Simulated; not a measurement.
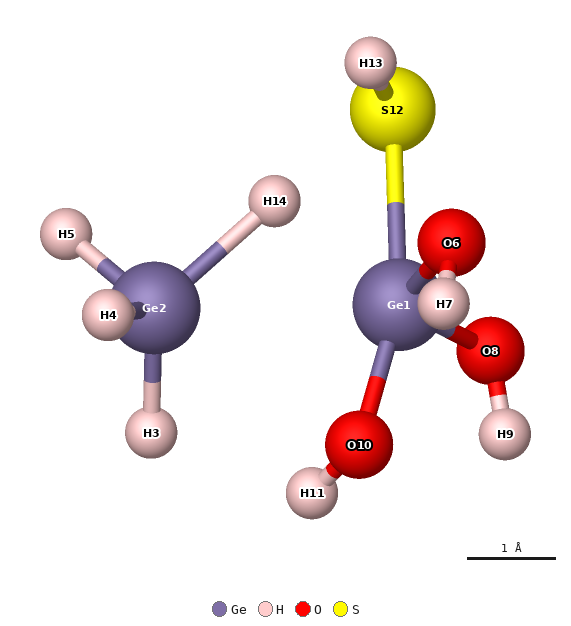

Figure 1. The input geometry (ball-and-stick view, seen at a tilt; atoms are numbered from 1 in the order of the input). Sticks mark near contacts. Bond lengths as drawn: Ge–H 1.55 to 1.88 Å, Ge–O 1.79 to 1.84 Å, Ge–S 2.46 Å, H–O 0.98 Å and H–S 1.36 Å.

# Run report: Ge2H8SO3, molecular dynamics (part 1 of 3)

- system: Ge2H8SO3
- method: RKS PBE/def2-SVP

It belongs to a series of runs on one base structure; here: dynamics from the highest image of the converged band. Figures and captions count atoms from 1; the log counts them from 0 in places.

## Input
```yaml
crystal:
  periodic: [false, false, false]
  atoms:
    - { symbol: Ge, position_ang: [0.304882, 0.36745, 0.092208] }
    - { symbol: Ge, position_ang: [-0.054752, -0.025449, 2.896576] }
    - { symbol: H, position_ang: [-1.494316, -0.617074, 2.790893] }
    - { symbol: H, position_ang: [0.940713, -1.19112, 3.138655] }
    - { symbol: H, position_ang: [-0.057024, 0.876299, 4.170986] }
    - { symbol: O, position_ang: [1.896969, -0.014495, -0.641981] }
    - { symbol: H, position_ang: [1.901349, -0.982958, -0.795218] }
    - { symbol: O, position_ang: [-1.046603, 1.169588, -0.779964] }
    - { symbol: H, position_ang: [-1.619589, 0.454772, -1.127584] }
    - { symbol: O, position_ang: [-0.264063, -1.377733, 0.121292] }
    - { symbol: H, position_ang: [-1.072152, -1.503074, 0.654688] }
    - { symbol: S, position_ang: [1.129051, 2.599241, 0.729756] }
    - { symbol: H, position_ang: [2.387393, 2.087185, 0.851985] }
    - { symbol: H, position_ang: [0.557243, 1.389567, 1.826706] }
basis:
  gaussian: { orbitals: def2-SVP }
hamiltonian:
  xc: pbe
md:
  timestep: 0.5
  n_steps: 200
  ensemble: nve
  temperature: 100.0
  initial_velocities: maxwell_boltzmann
  seed: 6879
```

Hardware: 4 threads of Intel Xeon (Sapphire Rapids), 32 GiB of memory available, shared host.

Launched with:
```bash
dft run input.yaml --threads 4 --pin off --max-ram 5120MiB --backend cpu --events-out ev --progress --plain --runs-dir out
```

## What the program printed
```
Engine: dft, x86_64-unknown-linux-gnu
Functional definition: PBE
  parameter kappa = 0.804
  parameter beta = 0.06672455060314922
  exchange = pbe_x(kappa = kappa, mu = beta*pi^2/3)
  correlation = pbe_c(beta = beta)
1800 factors; their error is unknown
mean field evaluation 1: about -130077.4571 eV, gradient 9.5e1 eV
mean field evaluation 2: about -129949.4065 eV, gradient 2.5e2 eV
mean field evaluation 4: about -130090.9414 eV, gradient 2.5e1 eV
mean field evaluation 8: about -130092.7649 eV, gradient 8.5e-1 eV
mean field evaluation 16: about -130092.6657 eV, gradient 2.4e-3 eV
mean field -130092.66572826 eV, -4780.8172855377 hartree, gradient 3.8e-5 eV, S^2 0.000000; 0 other end points of the search recorded, 0 dependent functions left out
the calculation of the forces begins
reference -130092.66576964 eV, -4780.8172870583 hartree; 56, 56 occupied and 108, 108 virtual orbitals, 1800 factors
md step     0: t =     0.00 fs  T =   100.0 K  F+E_penalty+E_count = -130092.66572826 eV  E_kin = 0.155112 eV  conserved = -130092.51061626 eV  (33 SCF iters)
these checks for a lower state are left out or cut short: starts, cluster_reference, orbital_swaps, neighbouring_geometries, increment
1800 factors; their error is unknown
mean field -130092.66314909 eV, -4780.8171907548 hartree, gradient 8.2e-6 eV, S^2 0.000000; 0 other end points of the search recorded, 0 dependent functions left out
the calculation of the forces begins
reference -130092.66319047 eV, -4780.8171922757 hartree; 56, 56 occupied and 108, 108 virtual orbitals, 1800 factors
md step     1: t =     0.50 fs  T =    98.4 K  F+E_penalty+E_count = -130092.66314909 eV  E_kin = 0.152578 eV  conserved = -130092.51057129 eV  (33 SCF iters)
[... from here on the SCF iterations and repeated set-up lines of each step are left out, up to the last step ...]
md step     2: t =     1.00 fs  T =    94.1 K  F+E_penalty+E_count = -130092.65635715 eV  E_kin = 0.145901 eV  conserved = -130092.51045648 eV  (32 SCF iters)
md step     3: t =     1.50 fs  T =    88.2 K  F+E_penalty+E_count = -130092.64714701 eV  E_kin = 0.136830 eV  conserved = -130092.51031684 eV  (32 SCF iters)
md step     4: t =     2.00 fs  T =    82.2 K  F+E_penalty+E_count = -130092.63770990 eV  E_kin = 0.127508 eV  conserved = -130092.51020230 eV  (32 SCF iters)
md step     5: t =     2.50 fs  T =    77.2 K  F+E_penalty+E_count = -130092.62984347 eV  E_kin = 0.119694 eV  conserved = -130092.51014968 eV  (32 SCF iters)
md step     6: t =     3.00 fs  T =    73.6 K  F+E_penalty+E_count = -130092.62438440 eV  E_kin = 0.114218 eV  conserved = -130092.51016620 eV  (32 SCF iters)
md step     7: t =     3.50 fs  T =    71.5 K  F+E_penalty+E_count = -130092.62108836 eV  E_kin = 0.110858 eV  conserved = -130092.51023071 eV  (32 SCF iters)
md step     8: t =     4.00 fs  T =    70.1 K  F+E_penalty+E_count = -130092.61896222 eV  E_kin = 0.108658 eV  conserved = -130092.51030433 eV  (32 SCF iters)
md step     9: t =     4.50 fs  T =    68.7 K  F+E_penalty+E_count = -130092.61687144 eV  E_kin = 0.106523 eV  conserved = -130092.51034833 eV  (32 SCF iters)
md step    10: t =     5.00 fs  T =    66.9 K  F+E_penalty+E_count = -130092.61414211 eV  E_kin = 0.103801 eV  conserved = -130092.51034107 eV  (32 SCF iters)
md step    11: t =     5.50 fs  T =    64.9 K  F+E_penalty+E_count = -130092.61089436 eV  E_kin = 0.100606 eV  conserved = -130092.51028799 eV  (32 SCF iters)
md step    12: t =     6.00 fs  T =    63.0 K  F+E_penalty+E_count = -130092.60795139 eV  E_kin = 0.097731 eV  conserved = -130092.51022081 eV  (32 SCF iters)
md step    13: t =     6.50 fs  T =    62.0 K  F+E_penalty+E_count = -130092.60634202 eV  E_kin = 0.096158 eV  conserved = -130092.51018360 eV  (32 SCF iters)
md step    14: t =     7.00 fs  T =    62.2 K  F+E_penalty+E_count = -130092.60662136 eV  E_kin = 0.096413 eV  conserved = -130092.51020795 eV  (32 SCF iters)
md step    15: t =     7.50 fs  T =    63.2 K  F+E_penalty+E_count = -130092.60838203 eV  E_kin = 0.098087 eV  conserved = -130092.51029494 eV  (32 SCF iters)
md step    16: t =     8.00 fs  T =    64.4 K  F+E_penalty+E_count = -130092.61025857 eV  E_kin = 0.099850 eV  conserved = -130092.51040845 eV  (32 SCF iters)
md step    17: t =     8.50 fs  T =    64.5 K  F+E_penalty+E_count = -130092.61047951 eV  E_kin = 0.099984 eV  conserved = -130092.51049527 eV  (32 SCF iters)
md step    18: t =     9.00 fs  T =    62.6 K  F+E_penalty+E_count = -130092.60768579 eV  E_kin = 0.097173 eV  conserved = -130092.51051259 eV  (33 SCF iters)
md step    19: t =     9.50 fs  T =    58.8 K  F+E_penalty+E_count = -130092.60159965 eV  E_kin = 0.091153 eV  conserved = -130092.51044712 eV  (32 SCF iters)
md step    20: t =    10.00 fs  T =    53.5 K  F+E_penalty+E_count = -130092.59323092 eV  E_kin = 0.082910 eV  conserved = -130092.51032118 eV  (32 SCF iters)
md step    21: t =    10.50 fs  T =    47.9 K  F+E_penalty+E_count = -130092.58453657 eV  E_kin = 0.074355 eV  conserved = -130092.51018146 eV  (31 SCF iters)
md step    22: t =    11.00 fs  T =    43.6 K  F+E_penalty+E_count = -130092.57769671 eV  E_kin = 0.067618 eV  conserved = -130092.51007907 eV  (32 SCF iters)
md step    23: t =    11.50 fs  T =    41.4 K  F+E_penalty+E_count = -130092.57431752 eV  E_kin = 0.064270 eV  conserved = -130092.51004795 eV  (26 SCF iters)
md step    24: t =    12.00 fs  T =    41.8 K  F+E_penalty+E_count = -130092.57489264 eV  E_kin = 0.064799 eV  conserved = -130092.51009315 eV  (26 SCF iters)
md step    25: t =    12.50 fs  T =    44.2 K  F+E_penalty+E_count = -130092.57872465 eV  E_kin = 0.068535 eV  conserved = -130092.51018995 eV  (31 SCF iters)
md step    26: t =    13.00 fs  T =    47.7 K  F+E_penalty+E_count = -130092.58430797 eV  E_kin = 0.074011 eV  conserved = -130092.51029663 eV  (32 SCF iters)
md step    27: t =    13.50 fs  T =    51.3 K  F+E_penalty+E_count = -130092.58998114 eV  E_kin = 0.079609 eV  conserved = -130092.51037208 eV  (31 SCF iters)
md step    28: t =    14.00 fs  T =    54.3 K  F+E_penalty+E_count = -130092.59457123 eV  E_kin = 0.084179 eV  conserved = -130092.51039185 eV  (31 SCF iters)
md step    29: t =    14.50 fs  T =    56.4 K  F+E_penalty+E_count = -130092.59777434 eV  E_kin = 0.087416 eV  conserved = -130092.51035809 eV  (31 SCF iters)
md step    30: t =    15.00 fs  T =    57.9 K  F+E_penalty+E_count = -130092.60011491 eV  E_kin = 0.089815 eV  conserved = -130092.51029995 eV  (31 SCF iters)
md step    31: t =    15.50 fs  T =    59.5 K  F+E_penalty+E_count = -130092.60248663 eV  E_kin = 0.092225 eV  conserved = -130092.51026116 eV  (32 SCF iters)
md step    32: t =    16.00 fs  T =    61.4 K  F+E_penalty+E_count = -130092.60547899 eV  E_kin = 0.095203 eV  conserved = -130092.51027614 eV  (32 SCF iters)
md step    33: t =    16.50 fs  T =    63.5 K  F+E_penalty+E_count = -130092.60885191 eV  E_kin = 0.098503 eV  conserved = -130092.51034888 eV  (33 SCF iters)
md step    34: t =    17.00 fs  T =    65.1 K  F+E_penalty+E_count = -130092.61148384 eV  E_kin = 0.101038 eV  conserved = -130092.51044611 eV  (33 SCF iters)
md step    35: t =    17.50 fs  T =    65.3 K  F+E_penalty+E_count = -130092.61187195 eV  E_kin = 0.101355 eV  conserved = -130092.51051713 eV  (33 SCF iters)
md step    36: t =    18.00 fs  T =    63.4 K  F+E_penalty+E_count = -130092.60891811 eV  E_kin = 0.098398 eV  conserved = -130092.51051997 eV  (31 SCF iters)
md step    37: t =    18.50 fs  T =    59.4 K  F+E_penalty+E_count = -130092.60258231 eV  E_kin = 0.092140 eV  conserved = -130092.51044251 eV  (32 SCF iters)
md step    38: t =    19.00 fs  T =    54.0 K  F+E_penalty+E_count = -130092.59406801 eV  E_kin = 0.083759 eV  conserved = -130092.51030929 eV  (32 SCF iters)
md step    39: t =    19.50 fs  T =    48.5 K  F+E_penalty+E_count = -130092.58544793 eV  E_kin = 0.075279 eV  conserved = -130092.51016905 eV  (32 SCF iters)
md step    40: t =    20.00 fs  T =    44.4 K  F+E_penalty+E_count = -130092.57890631 eV  E_kin = 0.068832 eV  conserved = -130092.51007409 eV  (31 SCF iters)
md step    41: t =    20.50 fs  T =    42.5 K  F+E_penalty+E_count = -130092.57592740 eV  E_kin = 0.065869 eV  conserved = -130092.51005840 eV  (33 SCF iters)
md step    42: t =    21.00 fs  T =    43.0 K  F+E_penalty+E_count = -130092.57677060 eV  E_kin = 0.066648 eV  conserved = -130092.51012230 eV  (26 SCF iters)
md step    43: t =    21.50 fs  T =    45.3 K  F+E_penalty+E_count = -130092.58044465 eV  E_kin = 0.070207 eV  conserved = -130092.51023767 eV  (32 SCF iters)
md step    44: t =    22.00 fs  T =    48.2 K  F+E_penalty+E_count = -130092.58515172 eV  E_kin = 0.074793 eV  conserved = -130092.51035843 eV  (31 SCF iters)
md step    45: t =    22.50 fs  T =    50.7 K  F+E_penalty+E_count = -130092.58900646 eV  E_kin = 0.078567 eV  conserved = -130092.51043981 eV  (31 SCF iters)
md step    46: t =    23.00 fs  T =    51.8 K  F+E_penalty+E_count = -130092.59073705 eV  E_kin = 0.080282 eV  conserved = -130092.51045513 eV  (32 SCF iters)
md step    47: t =    23.50 fs  T =    51.4 K  F+E_penalty+E_count = -130092.59010442 eV  E_kin = 0.079699 eV  conserved = -130092.51040567 eV  (31 SCF iters)
md step    48: t =    24.00 fs  T =    50.0 K  F+E_penalty+E_count = -130092.58787636 eV  E_kin = 0.077555 eV  conserved = -130092.51032144 eV  (32 SCF iters)
md step    49: t =    24.50 fs  T =    48.4 K  F+E_penalty+E_count = -130092.58535158 eV  E_kin = 0.075102 eV  conserved = -130092.51024964 eV  (30 SCF iters)
md step    50: t =    25.00 fs  T =    47.3 K  F+E_penalty+E_count = -130092.58363209 eV  E_kin = 0.073402 eV  conserved = -130092.51023015 eV  (32 SCF iters)
md step    51: t =    25.50 fs  T =    46.9 K  F+E_penalty+E_count = -130092.58301406 eV  E_kin = 0.072742 eV  conserved = -130092.51027250 eV  (32 SCF iters)
md step    52: t =    26.00 fs  T =    46.7 K  F+E_penalty+E_count = -130092.58284562 eV  E_kin = 0.072497 eV  conserved = -130092.51034881 eV  (32 SCF iters)
md step    53: t =    26.50 fs  T =    46.1 K  F+E_penalty+E_count = -130092.58195149 eV  E_kin = 0.071541 eV  conserved = -130092.51041059 eV  (32 SCF iters)
md step    54: t =    27.00 fs  T =    44.5 K  F+E_penalty+E_count = -130092.57938078 eV  E_kin = 0.068965 eV  conserved = -130092.51041530 eV  (31 SCF iters)
md step    55: t =    27.50 fs  T =    41.7 K  F+E_penalty+E_count = -130092.57506116 eV  E_kin = 0.064710 eV  conserved = -130092.51035066 eV  (31 SCF iters)
md step    56: t =    28.00 fs  T =    38.5 K  F+E_penalty+E_count = -130092.57000463 eV  E_kin = 0.059768 eV  conserved = -130092.51023624 eV  (31 SCF iters)
md step    57: t =    28.50 fs  T =    36.0 K  F+E_penalty+E_count = -130092.56598460 eV  E_kin = 0.055866 eV  conserved = -130092.51011846 eV  (32 SCF iters)
md step    58: t =    29.00 fs  T =    35.3 K  F+E_penalty+E_count = -130092.56482785 eV  E_kin = 0.054782 eV  conserved = -130092.51004614 eV  (26 SCF iters)
md step    59: t =    29.50 fs  T =    37.1 K  F+E_penalty+E_count = -130092.56765758 eV  E_kin = 0.057608 eV  conserved = -130092.51004998 eV  (26 SCF iters)
md step    60: t =    30.00 fs  T =    41.4 K  F+E_penalty+E_count = -130092.57441305 eV  E_kin = 0.064283 eV  conserved = -130092.51013029 eV  (26 SCF iters)
md step    61: t =    30.50 fs  T =    47.4 K  F+E_penalty+E_count = -130092.58384010 eV  E_kin = 0.073583 eV  conserved = -130092.51025729 eV  (32 SCF iters)
md step    62: t =    31.00 fs  T =    53.9 K  F+E_penalty+E_count = -130092.59394334 eV  E_kin = 0.083556 eV  conserved = -130092.51038768 eV  (32 SCF iters)
md step    63: t =    31.50 fs  T =    59.4 K  F+E_penalty+E_count = -130092.60268954 eV  E_kin = 0.092213 eV  conserved = -130092.51047616 eV  (33 SCF iters)
md step    64: t =    32.00 fs  T =    63.3 K  F+E_penalty+E_count = -130092.60870745 eV  E_kin = 0.098212 eV  conserved = -130092.51049507 eV  (33 SCF iters)
md step    65: t =    32.50 fs  T =    65.3 K  F+E_penalty+E_count = -130092.61171619 eV  E_kin = 0.101272 eV  conserved = -130092.51044399 eV  (32 SCF iters)
md step    66: t =    33.00 fs  T =    65.9 K  F+E_penalty+E_count = -130092.61252423 eV  E_kin = 0.102172 eV  conserved = -130092.51035225 eV  (34 SCF iters)
md step    67: t =    33.50 fs  T =    66.0 K  F+E_penalty+E_count = -130092.61257615 eV  E_kin = 0.102311 eV  conserved = -130092.51026478 eV  (33 SCF iters)
md step    68: t =    34.00 fs  T =    66.4 K  F+E_penalty+E_count = -130092.61323944 eV  E_kin = 0.103016 eV  conserved = -130092.51022376 eV  (32 SCF iters)
md step    69: t =    34.50 fs  T =    67.6 K  F+E_penalty+E_count = -130092.61516627 eV  E_kin = 0.104924 eV  conserved = -130092.51024240 eV  (31 SCF iters)
md step    70: t =    35.00 fs  T =    69.5 K  F+E_penalty+E_count = -130092.61809085 eV  E_kin = 0.107792 eV  conserved = -130092.51029849 eV  (32 SCF iters)
md step    71: t =    35.50 fs  T =    71.4 K  F+E_penalty+E_count = -130092.62117135 eV  E_kin = 0.110824 eV  conserved = -130092.51034715 eV  (31 SCF iters)
md step    72: t =    36.00 fs  T =    73.1 K  F+E_penalty+E_count = -130092.62367001 eV  E_kin = 0.113321 eV  conserved = -130092.51034887 eV  (31 SCF iters)
md step    73: t =    36.50 fs  T =    74.3 K  F+E_penalty+E_count = -130092.62556427 eV  E_kin = 0.115273 eV  conserved = -130092.51029095 eV  (30 SCF iters)
md step    74: t =    37.00 fs  T =    75.8 K  F+E_penalty+E_count = -130092.62775163 eV  E_kin = 0.117559 eV  conserved = -130092.51019298 eV  (31 SCF iters)
md step    75: t =    37.50 fs  T =    78.4 K  F+E_penalty+E_count = -130092.63174874 eV  E_kin = 0.121651 eV  conserved = -130092.51009742 eV  (30 SCF iters)
md step    76: t =    38.00 fs  T =    83.2 K  F+E_penalty+E_count = -130092.63903761 eV  E_kin = 0.128988 eV  conserved = -130092.51004932 eV  (30 SCF iters)
md step    77: t =    38.50 fs  T =    90.4 K  F+E_penalty+E_count = -130092.65037186 eV  E_kin = 0.140297 eV  conserved = -130092.51007458 eV  (30 SCF iters)
md step    78: t =    39.00 fs  T =   100.1 K  F+E_penalty+E_count = -130092.66536627 eV  E_kin = 0.155196 eV  conserved = -130092.51017020 eV  (30 SCF iters)
md step    79: t =    39.50 fs  T =   111.0 K  F+E_penalty+E_count = -130092.68254365 eV  E_kin = 0.172239 eV  conserved = -130092.51030507 eV  (30 SCF iters)
md step    80: t =    40.00 fs  T =   122.1 K  F+E_penalty+E_count = -130092.69981578 eV  E_kin = 0.189382 eV  conserved = -130092.51043409 eV  (30 SCF iters)
md step    81: t =    40.50 fs  T =   132.0 K  F+E_penalty+E_count = -130092.71519339 eV  E_kin = 0.204679 eV  conserved = -130092.51051398 eV  (30 SCF iters)
md step    82: t =    41.00 fs  T =   139.9 K  F+E_penalty+E_count = -130092.72746299 eV  E_kin = 0.216944 eV  conserved = -130092.51051906 eV  (30 SCF iters)
md step    83: t =    41.50 fs  T =   145.8 K  F+E_penalty+E_count = -130092.73658932 eV  E_kin = 0.226139 eV  conserved = -130092.51045004 eV  (30 SCF iters)
md step    84: t =    42.00 fs  T =   150.4 K  F+E_penalty+E_count = -130092.74369533 eV  E_kin = 0.233359 eV  conserved = -130092.51033603 eV  (31 SCF iters)
md step    85: t =    42.50 fs  T =   155.0 K  F+E_penalty+E_count = -130092.75059872 eV  E_kin = 0.240374 eV  conserved = -130092.51022441 eV  (34 SCF iters)
md step    86: t =    43.00 fs  T =   160.5 K  F+E_penalty+E_count = -130092.75906892 eV  E_kin = 0.248909 eV  conserved = -130092.51016010 eV  (31 SCF iters)
```

The PBE/def2-SVP dynamics run behind this (14 atoms in its input) took 5.6 min of wall time on 4 threads of Intel Xeon Platinum 8488C (Sapphire Rapids). The machine was shared with other jobs. The program was a development build.
